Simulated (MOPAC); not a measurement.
# C3H10GeSe (SMILES C[Se][GeH]([CH3])[CH3]): a chain of runs

We compute a geometry optimisation (singlet C3H10GeSe, PM6-D3H4), then vibrational wavenumbers (singlet C3H10GeSe, PM6-D3H4), then the charge distribution (singlet C3H10GeSe, PM6-D3H4), then the energy (doublet C3H10GeSe+, PM6-D3H4), then a geometry optimisation (doublet C3H10GeSe+, PM6-D3H4) of C3H10GeSe. 

The calculation is run with MOPAC 23.2.5.

4 further runs of the same task are left out: 1 that didn't finish, 3 set aside as unsound or not needed.

## Step 1: The structure to begin with

The species is C3H10GeSe (15 atoms), meant as a singlet with charge 0. As SMILES, `C[Se][GeH]([CH3])[CH3]`. All atoms were displaced at random from a relaxed shape. The run starts from this shape.

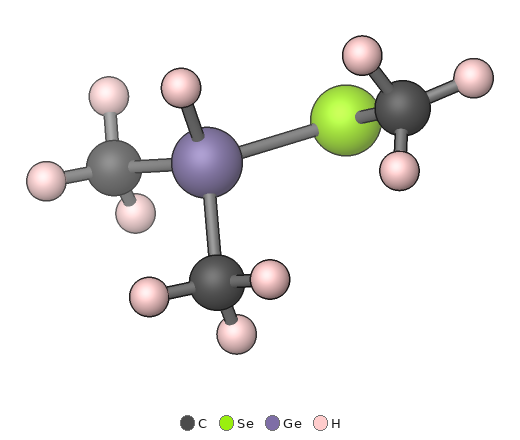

The structure, seen from a chosen angle (carbon dark grey, selenium green, germanium purple, hydrogen pink).

## Step 2: A geometry optimisation at PM6-D3H4 (run 1)

job.mop

```
GNORM=0.5 GRADIENTS CYCLES=300 EF PM6-D3H4 THREADS=1 AUX(PRECISION=6)
C3H10GeSe

C     -1.443920     0.715557     2.099057
Se     0.474439     0.873697     1.761334
Ge     0.142147     0.217145    -0.494322
C     -0.238066    -1.640906    -0.558274
C      1.876266     0.454914    -1.429883
H     -1.971019     1.421590     1.383794
H     -1.646641     1.114122     3.153343
H     -1.781804    -0.276081     1.897818
H     -0.897752     1.162761    -1.111660
H     -0.371382    -1.862526    -1.643598
H      0.467755    -2.297851    -0.109098
H     -1.311658    -1.789048    -0.047482
H      2.118952     1.565709    -1.376173
H      2.634328    -0.098645    -0.932405
H      1.746186     0.251096    -2.512931
```

Launch:

```sh
$ mopac job.mop
```

job.out:

```text
MOPAC v23.2.5
PM6-D3H4 CALCULATION RESULTS

 *  PM6-D3H4   - CORRECT DISPERSION AND HYDROGEN BOND TERMS USING THE D3H4 METHOD
 *  EF         - USE EF ROUTINE FOR MINIMUM SEARCH
 *  THREADS=1  - MULTI-THREADING NOT USED
 *  CYCLES=    - DO A MAXIMUM OF 300 STEPS
 *  GNORM      - EXIT WHEN GRADIENT NORM DROPS BELOW 0.500
 *  AUX        - OUTPUT AUXILIARY INFORMATION
 *  GRADIENTS  - ALL GRADIENTS TO BE PRINTED
GNORM=0.5 GRADIENTS CYCLES=300 EF PM6-D3H4 THREADS=1 AUX(PRECISION=6)
 C3H10GeSe

   ATOM   CHEMICAL          X               Y               Z
  NUMBER   SYMBOL      (ANGSTROMS)     (ANGSTROMS)     (ANGSTROMS)

     1       C         -1.44392000  *   0.71555700  *   2.09905700  *
     2      Se          0.47443900  *   0.87369700  *   1.76133400  *
     3      Ge          0.14214700  *   0.21714500  *  -0.49432200  *
     4       C         -0.23806600  *  -1.64090600  *  -0.55827400  *
     5       C          1.87626600  *   0.45491400  *  -1.42988300  *
     6       H         -1.97101900  *   1.42159000  *   1.38379400  *
     7       H         -1.64664100  *   1.11412200  *   3.15334300  *
     8       H         -1.78180400  *  -0.27608100  *   1.89781800  *
     9       H         -0.89775200  *   1.16276100  *  -1.11166000  *
    10       H         -0.37138200  *  -1.86252600  *  -1.64359800  *
    11       H          0.46775500  *  -2.29785100  *  -0.10909800  *
    12       H         -1.31165800  *  -1.78904800  *  -0.04748200  *
    13       H          2.11895200  *   1.56570900  *  -1.37617300  *
    14       H          2.63432800  *  -0.09864500  *  -0.93240500  *
    15       H          1.74618600  *   0.25109600  *  -2.51293100  *

          CARTESIAN COORDINATES

    NO.       ATOM           X           Y           Z

     1         C         -1.4439      0.7156      2.0991
     2        Se          0.4744      0.8737      1.7613
     3        Ge          0.1421      0.2171     -0.4943
     4         C         -0.2381     -1.6409     -0.5583
     5         C          1.8763      0.4549     -1.4299
     6         H         -1.9710      1.4216      1.3838
     7         H         -1.6466      1.1141      3.1533
     8         H         -1.7818     -0.2761      1.8978
     9         H         -0.8978      1.1628     -1.1117
    10         H         -0.3714     -1.8625     -1.6436
    11         H          0.4678     -2.2979     -0.1091
    12         H         -1.3117     -1.7890     -0.0475
    13         H          2.1190      1.5657     -1.3762
    14         H          2.6343     -0.0986     -0.9324
    15         H          1.7462      0.2511     -2.5129

           Empirical Formula: C3 H10 Se Ge  =    15 atoms

      MOLECULAR POINT GROUP   :   C1

      RHF CALCULATION, NO. OF DOUBLY OCCUPIED LEVELS = 16

          Geometry optimization using EF

          DIAGONAL MATRIX USED AS START HESSIAN

 CYCLE:     1 TIME:   0.012 TIME LEFT:  2.00D  GRAD.:   123.734 HEAT: -9.208139
 CYCLE:     2 TIME:   0.004 TIME LEFT:  2.00D  GRAD.:   111.711 HEAT: -11.36941
 CYCLE:     3 TIME:   0.004 TIME LEFT:  2.00D  GRAD.:    91.702 HEAT: -13.43849
 CYCLE:     4 TIME:   0.008 TIME LEFT:  2.00D  GRAD.:    41.601 HEAT: -16.68796
 CYCLE:     5 TIME:   0.004 TIME LEFT:  2.00D  GRAD.:    39.199 HEAT: -17.01497
 CYCLE:     6 TIME:   0.004 TIME LEFT:  2.00D  GRAD.:    35.727 HEAT: -17.30346
 CYCLE:     7 TIME:   0.004 TIME LEFT:  2.00D  GRAD.:    15.914 HEAT: -17.79624
 CYCLE:     8 TIME:   0.004 TIME LEFT:  2.00D  GRAD.:    13.003 HEAT: -17.94806
 CYCLE:     9 TIME:   0.004 TIME LEFT:  2.00D  GRAD.:    17.423 HEAT: -18.03231
 CYCLE:    10 TIME:   0.004 TIME LEFT:  2.00D  GRAD.:    19.734 HEAT: -18.12249
 CYCLE:    11 TIME:   0.004 TIME LEFT:  2.00D  GRAD.:    14.429 HEAT: -18.27243
 CYCLE:    12 TIME:   0.004 TIME LEFT:  2.00D  GRAD.:    14.687 HEAT: -18.33383
 CYCLE:    13 TIME:   0.004 TIME LEFT:  2.00D  GRAD.:     7.942 HEAT: -18.45990
 CYCLE:    14 TIME:   0.004 TIME LEFT:  2.00D  GRAD.:     5.851 HEAT: -18.52978
 CYCLE:    15 TIME:   0.004 TIME LEFT:  2.00D  GRAD.:     6.035 HEAT: -18.62087
 CYCLE:    16 TIME:   0.004 TIME LEFT:  2.00D  GRAD.:     5.232 HEAT: -18.67182
 CYCLE:    17 TIME:   0.004 TIME LEFT:  2.00D  GRAD.:     4.895 HEAT: -18.70302
 CYCLE:    18 TIME:   0.004 TIME LEFT:  2.00D  GRAD.:     3.780 HEAT: -18.73289
 CYCLE:    19 TIME:   0.004 TIME LEFT:  2.00D  GRAD.:     2.722 HEAT: -18.76287
 CYCLE:    20 TIME:   0.004 TIME LEFT:  2.00D  GRAD.:     2.448 HEAT: -18.77646
 CYCLE:    21 TIME:   0.004 TIME LEFT:  2.00D  GRAD.:     2.684 HEAT: -18.79671
 CYCLE:    22 TIME:   0.004 TIME LEFT:  2.00D  GRAD.:     2.737 HEAT: -18.80886
 CYCLE:    23 TIME:   0.004 TIME LEFT:  2.00D  GRAD.:     2.701 HEAT: -18.82070
 CYCLE:    24 TIME:   0.004 TIME LEFT:  2.00D  GRAD.:     2.638 HEAT: -18.83041
 CYCLE:    25 TIME:   0.004 TIME LEFT:  2.00D  GRAD.:     2.242 HEAT: -18.83920
 CYCLE:    26 TIME:   0.004 TIME LEFT:  2.00D  GRAD.:     1.749 HEAT: -18.84690
 CYCLE:    27 TIME:   0.004 TIME LEFT:  2.00D  GRAD.:     1.359 HEAT: -18.85292
 CYCLE:    28 TIME:   0.004 TIME LEFT:  2.00D  GRAD.:     1.055 HEAT: -18.85688
 CYCLE:    29 TIME:   0.004 TIME LEFT:  2.00D  GRAD.:     0.792 HEAT: -18.85854
 CYCLE:    30 TIME:   0.004 TIME LEFT:  2.00D  GRAD.:     0.657 HEAT: -18.85953
 CYCLE:    31 TIME:   0.004 TIME LEFT:  2.00D  GRAD.:     0.615 HEAT: -18.86060
 CYCLE:    32 TIME:   0.004 TIME LEFT:  2.00D  GRAD.:     0.633 HEAT: -18.86177
 CYCLE:    33 TIME:   0.004 TIME LEFT:  2.00D  GRAD.:     0.525 HEAT: -18.86271
 CYCLE:    34 TIME:   0.004 TIME LEFT:  2.00D  GRAD.:     0.238 HEAT: -18.86318

     GRADIENT =  0.23839 IS LESS THAN CUTOFF =  0.50000

 -------------------------------------------------------------------------------
 GNORM=0.5 GRADIENTS CYCLES=300 EF PM6-D3H4 THREADS=1 AUX(PRECISION=6)
 C3H10GeSe

     GEOMETRY OPTIMISED USING EIGENVECTOR FOLLOWING (EF).
     SCF FIELD WAS ACHIEVED

                              PM6-D3H4 CALCULATION

          FINAL HEAT OF FORMATION =        -18.86318 KCAL/MOL =     -78.92356 KJ/MOL

          COSMO AREA              =        157.85 SQUARE ANGSTROMS
          COSMO VOLUME            =        158.29 CUBIC ANGSTROMS

          GRADIENT NORM           =          0.23839          =       0.06155 PER ATOM
          IONIZATION POTENTIAL    =          8.314186 EV
          HOMO LUMO ENERGIES (EV) =         -8.314 -0.547
          NO. OF FILLED LEVELS    =         16
          MOLECULAR WEIGHT        =        197.6620         POINT GROUP:  C1

          MOLECULAR DIMENSIONS (Angstroms)

            Atom       Atom       Distance
            H    15    H     7     6.72329
            H    13    H    12     4.45605
            H     9    H    11     3.27651

          SCF CALCULATIONS        =         37

          WALL-CLOCK TIME         =      0.156 SECONDS
          COMPUTATION TIME        =      0.154 SECONDS

          LARGEST ATOMIC GRADIENTS

          Atom     Label                     Cartesian Gradients           Cartesian Coordinates       |Gradient|
                                           X          Y          Z        X          Y          Z

            12       H                   0.063      0.035      0.049   -1.26233   -1.85176   -0.14505      0.087
             3      Ge                   0.041     -0.056     -0.040    0.17327    0.22262   -0.54733      0.080
             7       H                  -0.072      0.024      0.015   -1.51366    1.11271    3.29196      0.078
             5       C                   0.072     -0.010     -0.015    1.89824    0.49076   -1.40043      0.074
             2      Se                   0.009      0.028     -0.068    0.42814    0.87612    1.72614      0.074
             4       C                  -0.067     -0.027     -0.007   -0.28152   -1.66673   -0.62915      0.072
            11       H                  -0.047      0.032     -0.043    0.49500   -2.26836   -0.10940      0.071
            14       H                  -0.046     -0.007      0.040    2.67297   -0.13371   -0.90562      0.061
             6       H                   0.023     -0.051     -0.007   -2.08475    1.46007    1.61109      0.056
            10       H                   0.023      0.039     -0.022   -0.33111   -1.98797   -1.69148      0.050

       FINAL  POINT  AND  DERIVATIVES

   PARAMETER     ATOM    TYPE            VALUE        GRADIENT
      1          1  C    CARTESIAN X    -1.459199      0.041608  KCAL/ANGSTROM
      2          1  C    CARTESIAN Y     0.782263     -0.007763  KCAL/ANGSTROM
      3          1  C    CARTESIAN Z     2.228967      0.006637  KCAL/ANGSTROM
      4          2 Se    CARTESIAN X     0.428139      0.009359  KCAL/ANGSTROM
      5          2 Se    CARTESIAN Y     0.876123      0.027964  KCAL/ANGSTROM
      6          2 Se    CARTESIAN Z     1.726138     -0.068092  KCAL/ANGSTROM
      7          3 Ge    CARTESIAN X     0.173269      0.041424  KCAL/ANGSTROM
      8          3 Ge    CARTESIAN Y     0.222618     -0.055925  KCAL/ANGSTROM
      9          3 Ge    CARTESIAN Z    -0.547326     -0.040398  KCAL/ANGSTROM
     10          4  C    CARTESIAN X    -0.281522     -0.066924  KCAL/ANGSTROM
     11          4  C    CARTESIAN Y    -1.666727     -0.026558  KCAL/ANGSTROM
     12          4  C    CARTESIAN Z    -0.629150     -0.007463  KCAL/ANGSTROM
     13          5  C    CARTESIAN X     1.898239      0.072102  KCAL/ANGSTROM
     14          5  C    CARTESIAN Y     0.490755     -0.009807  KCAL/ANGSTROM
     15          5  C    CARTESIAN Z    -1.400432     -0.014802  KCAL/ANGSTROM
     16          6  H    CARTESIAN X    -2.084746      0.023046  KCAL/ANGSTROM
     17          6  H    CARTESIAN Y     1.460065     -0.051022  KCAL/ANGSTROM
     18          6  H    CARTESIAN Z     1.611094     -0.007370  KCAL/ANGSTROM
     19          7  H    CARTESIAN X    -1.513660     -0.072447  KCAL/ANGSTROM
     20          7  H    CARTESIAN Y     1.112707      0.023676  KCAL/ANGSTROM
     21          7  H    CARTESIAN Z     3.291955      0.015154  KCAL/ANGSTROM
     22          8  H    CARTESIAN X    -1.845585      0.001550  KCAL/ANGSTROM
     23          8  H    CARTESIAN Y    -0.256693      0.003252  KCAL/ANGSTROM
     24          8  H    CARTESIAN Z     2.156538      0.040449  KCAL/ANGSTROM
     25          9  H    CARTESIAN X    -0.900877     -0.023404  KCAL/ANGSTROM
     26          9  H    CARTESIAN Y     1.034965     -0.012069  KCAL/ANGSTROM
     27          9  H    CARTESIAN Z    -1.240650      0.028421  KCAL/ANGSTROM
     28         10  H    CARTESIAN X    -0.331109      0.022912  KCAL/ANGSTROM
     29         10  H    CARTESIAN Y    -1.987970      0.038798  KCAL/ANGSTROM
     30         10  H    CARTESIAN Z    -1.691477     -0.022026  KCAL/ANGSTROM
     31         11  H    CARTESIAN X     0.495004     -0.047008  KCAL/ANGSTROM
     32         11  H    CARTESIAN Y    -2.268363      0.032118  KCAL/ANGSTROM
     33         11  H    CARTESIAN Z    -0.109395     -0.042779  KCAL/ANGSTROM
     34         12  H    CARTESIAN X    -1.262326      0.062501  KCAL/ANGSTROM
     35         12  H    CARTESIAN Y    -1.851759      0.034550  KCAL/ANGSTROM
     36         12  H    CARTESIAN Z    -0.145054      0.049260  KCAL/ANGSTROM
     37         13  H    CARTESIAN X     2.201534     -0.011077  KCAL/ANGSTROM
     38         13  H    CARTESIAN Y     1.557597      0.020820  KCAL/ANGSTROM
     39         13  H    CARTESIAN Z    -1.341217      0.010615  KCAL/ANGSTROM
     40         14  H    CARTESIAN X     2.672970     -0.045936  KCAL/ANGSTROM
     41         14  H    CARTESIAN Y    -0.133706     -0.007115  KCAL/ANGSTROM
     42         14  H    CARTESIAN Z    -0.905621      0.040126  KCAL/ANGSTROM
     43         15  H    CARTESIAN X     1.828349     -0.007706  KCAL/ANGSTROM
     44         15  H    CARTESIAN Y     0.191498     -0.010919  KCAL/ANGSTROM
     45         15  H    CARTESIAN Z    -2.468685      0.012267  KCAL/ANGSTROM

   ATOM   CHEMICAL          X               Y               Z
  NUMBER   SYMBOL      (ANGSTROMS)     (ANGSTROMS)     (ANGSTROMS)

     1       C         -1.45919860  *   0.78226314  *   2.22896704  *
     2      Se          0.42813950  *   0.87612266  *   1.72613806  *
     3      Ge          0.17326862  *   0.22261830  *  -0.54732556  *
     4       C         -0.28152225  *  -1.66672667  *  -0.62915002  *
     5       C          1.89823942  *   0.49075514  *  -1.40043207  *
     6       H         -2.08474565  *   1.46006525  *   1.61109409  *
     7       H         -1.51366009  *   1.11270673  *   3.29195531  *
     8       H         -1.84558477  *  -0.25669316  *   2.15653815  *
     9       H         -0.90087742  *   1.03496537  *  -1.24065022  *
    10       H         -0.33110934  *  -1.98796978  *  -1.69147722  *
    11       H          0.49500372  *  -2.26836328  *  -0.10939532  *
    12       H         -1.26232580  *  -1.85175859  *  -0.14505411  *
    13       H          2.20153373  *   1.55759688  *  -1.34121687  *
    14       H          2.67297000  *  -0.13370613  *  -0.90562096  *
    15       H          1.82834898  *   0.19149845  *  -2.46868514  *

                             CARTESIAN COORDINATES

   1    C       -1.459198599     0.782263138     2.228967041
   2   Se        0.428139497     0.876122657     1.726138064
   3   Ge        0.173268623     0.222618298    -0.547325561
   4    C       -0.281522250    -1.666726674    -0.629150022
   5    C        1.898239422     0.490755143    -1.400432072
   6    H       -2.084745647     1.460065246     1.611094094
   7    H       -1.513660094     1.112706734     3.291955314
   8    H       -1.845584766    -0.256693158     2.156538151
   9    H       -0.900877422     1.034965370    -1.240650217
  10    H       -0.331109344    -1.987969784    -1.691477224
  11    H        0.495003721    -2.268363279    -0.109395316
  12    H       -1.262325798    -1.851758595    -0.145054106
  13    H        2.201533731     1.557596879    -1.341216871
  14    H        2.672969997    -0.133706126    -0.905620957
  15    H        1.828348981     0.191498454    -2.468685142

           Empirical Formula: C3 H10 Se Ge  =    15 atoms

      MOLECULAR POINT GROUP   :   C1

                  EIGENVALUES
 -24.91408 -24.53441 -23.78864 -21.73614 -17.37342 -14.59864 -14.33334 -14.11789
 -13.85380 -13.58085 -13.44122 -12.35348 -11.14098 -10.79909 -10.23829  -8.31419
  -0.54693   0.74952   1.61999   1.98268   3.04161   5.41386   5.47396   5.77220
   5.81031   5.82093   5.86211   6.28120   6.72764   6.81296

              NET ATOMIC CHARGES AND DIPOLE CONTRIBUTIONS

  ATOM NO.   TYPE          CHARGE      No. of ELECS.   s-Pop       p-Pop
    1          C          -0.547329        4.5473     1.09791     3.44942
    2         Se          -0.089650        6.0896     1.99107     4.09858
    3         Ge           0.255266        3.7447     1.17741     2.56732
    4          C          -0.621980        4.6220     1.09716     3.52482
    5          C          -0.614002        4.6140     1.09583     3.51818
    6          H           0.172484        0.8275     0.82752
    7          H           0.180231        0.8198     0.81977
    8          H           0.174447        0.8256     0.82555
    9          H           0.056293        0.9437     0.94371
   10          H           0.169503        0.8305     0.83050
   11          H           0.177293        0.8227     0.82271
   12          H           0.167560        0.8324     0.83244
   13          H           0.173061        0.8269     0.82694
   14          H           0.175889        0.8241     0.82411
   15          H           0.170934        0.8291     0.82907
 DIPOLE           X         Y         Z       TOTAL
 POINT-CHG.    -0.995    -0.093    -1.102     1.488
 HYBRID        -0.119    -0.251     0.010     0.278
 SUM           -1.115    -0.344    -1.092     1.598

          ATOMIC ORBITAL ELECTRON POPULATIONS

     Atom    s        px        py        pz
    1  C   1.09791   1.06876   1.19384   1.18682
    2 Se   1.99107   0.98704   1.90470   1.20684
    3 Ge   1.17741   0.88067   0.84888   0.83777
    4  C   1.09716   1.18850   1.14949   1.18684
    5  C   1.09583   1.15049   1.19104   1.17664
    6  H   0.82752
    7  H   0.81977
    8  H   0.82555
    9  H   0.94371
   10  H   0.83050
   11  H   0.82271
   12  H   0.83244
   13  H   0.82694
   14  H   0.82411
   15  H   0.82907

 *                    *
 * JOB ENDED NORMALLY *
 *                    *

 TOTAL JOB TIME:             0.16 SECONDS

 == MOPAC DONE ==
```

It took 0.18 s on 1 thread of Arm Neoverse N1, shared host.

The path in brief:

```tsv
step	energy from the first frame kept (eV)	largest force (eV/Å)
0	0.0000	3.0776
2	-0.1834	2.5838
4	-0.3385	0.8743
6	-0.3724	0.3615
8	-0.3827	0.4824
10	-0.3931	0.2976
12	-0.4012	0.1363
14	-0.4082	0.1107
16	-0.4117	0.1013
18	-0.4143	0.0515
20	-0.4158	0.0584
22	-0.4168	0.0623
24	-0.4176	0.0497
26	-0.4182	0.0318
28	-0.4185	0.0209
30	-0.4186	0.0131
32	-0.4187	0.0094
33	-0.4187	0.0038
```

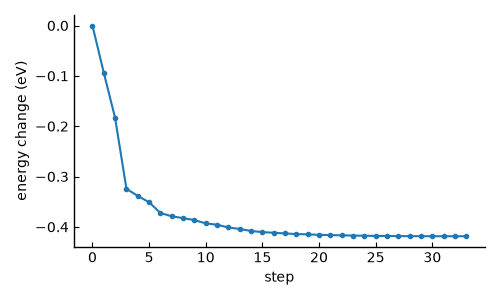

Energy along the run.

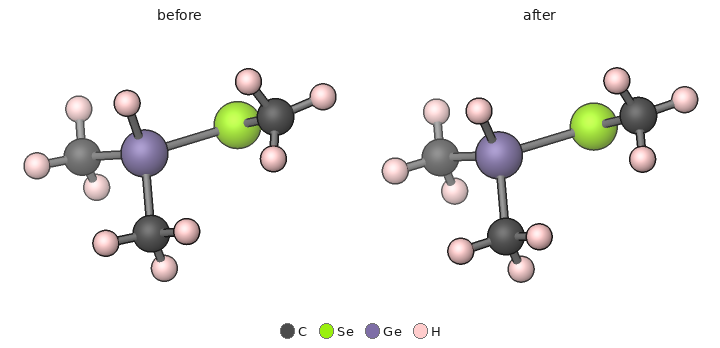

Before and after, at one scale.

After the run. Bond lengths: C1–Se2 1.955 Å, Se2–Ge3 2.379 Å, Ge3–C4 1.945 Å, Ge3–C5 1.943 Å, C1–H6 1.110 Å, C1–H7 1.114 Å, C1–H8 1.111 Å, Ge3–H9 1.515 Å, C4–H10 1.111 Å, C4–H11 1.111 Å, C4–H12 1.109 Å, C5–H13 1.111 Å, C5–H14 1.111 Å, C5–H15 1.112 Å. Some angles: C1–Se2–Ge3 97.4°, Se2–Ge3–C4 109.4°, Se2–Ge3–C5 106.7°, C4–Ge3–C5 108.9°, Se2–C1–H6 111.8°, Se2–C1–H7 106.2°, Se2–C1–H8 111.3°, Se2–Ge3–H9 111.5°, C4–Ge3–H9 109.6°, C5–Ge3–H9 110.8°.

## Step 3: The harmonic vibrations at PM6-D3H4 (run 2)

run.mop

```
THERMO FORCE PM6-D3H4 AUX(PRECISION=6) THREADS=1
C3H10GeSe frequencies

C     -1.459199 +1     0.782263 +1     2.228967 +1
Se     0.428139 +1     0.876123 +1     1.726138 +1
Ge     0.173269 +1     0.222618 +1    -0.547326 +1
C     -0.281522 +1    -1.666727 +1    -0.629150 +1
C      1.898239 +1     0.490755 +1    -1.400432 +1
H     -2.084746 +1     1.460065 +1     1.611094 +1
H     -1.513660 +1     1.112707 +1     3.291955 +1
H     -1.845585 +1    -0.256693 +1     2.156538 +1
H     -0.900877 +1     1.034965 +1    -1.240650 +1
H     -0.331109 +1    -1.987970 +1    -1.691477 +1
H      0.495004 +1    -2.268363 +1    -0.109395 +1
H     -1.262326 +1    -1.851759 +1    -0.145054 +1
H      2.201534 +1     1.557597 +1    -1.341217 +1
H      2.672970 +1    -0.133706 +1    -0.905621 +1
H      1.828349 +1     0.191498 +1    -2.468685 +1
```

Launch:

```sh
$ mopac run.mop
```

run.out (excerpt; [...] marks lines left out):

```text
MOPAC v23.2.5
PM6-D3H4 CALCULATION RESULTS
[...]
           Empirical Formula: C3 H10 Se Ge  =    15 atoms
      MOLECULAR POINT GROUP   :   C1
[...]
 DIPOLE           X         Y         Z       TOTAL
 POINT-CHG.    -0.681     1.284     0.317     1.488
 HYBRID        -0.130     0.089    -0.229     0.278
 SUM           -0.812     1.374     0.088     1.598
          GRADIENT NORM =   0.23750
[...]
          ZERO POINT ENERGY      69.541 KCAL/MOL
[...]
 FREQUENCY            20.02         C  1 -- Se 2         +19.0% (999.0%)      0.0%
[...]
 FREQUENCY            90.85         C  4 -- H 10         +27.4% (595.3%)      0.7%
[...]
 FREQUENCY          2671.23         C  4 -- H 12         +62.0% ( 81.7%)     99.3%
[...]
 FREQUENCY          2836.84         C  1 -- H  6         +33.8% ( 54.5%)     98.3%
[...]
 FREQUENCY          2846.92         C  5 -- H 14         +26.2% ( 48.0%)     98.2%
[...]
 FREQUENCY          2850.53         C  4 -- H 12         +26.0% ( 47.8%)     98.2%
[...]
 * JOB ENDED NORMALLY *
[...]
```

Run time: 0.47 s. Hardware: 1 thread of Arm Neoverse N1, shared host.

[end of part 1 of 3]
